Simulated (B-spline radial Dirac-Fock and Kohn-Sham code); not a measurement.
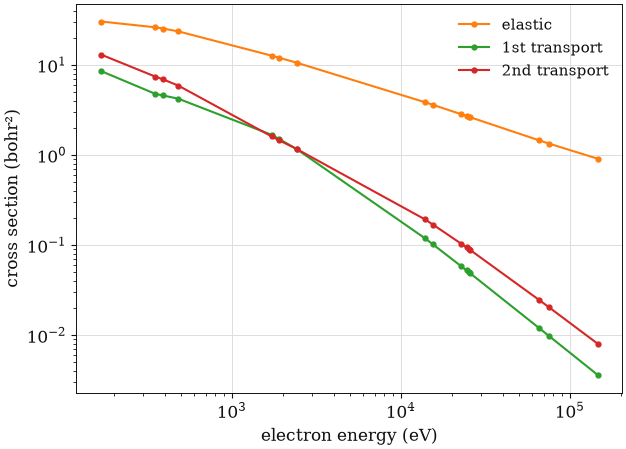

Integrated elastic and transport cross sections for electrons against energy. System: neutral Ac. The calculation used Dirac partial waves in the static Dirac–Fock field with Furness–McCarthy exchange, no polarisation or absorption (a radial B-spline solver).

Q: What are the elastic and first transport cross sections at 25.3 keV?

A: 2.65 and 0.0498 bohr².

Q: Why does the transport cross section fall faster?

A: It weights each event by 1 − cos θ, and fast electrons are deflected by small angles: at 146 keV it is 250 times smaller than the elastic one.
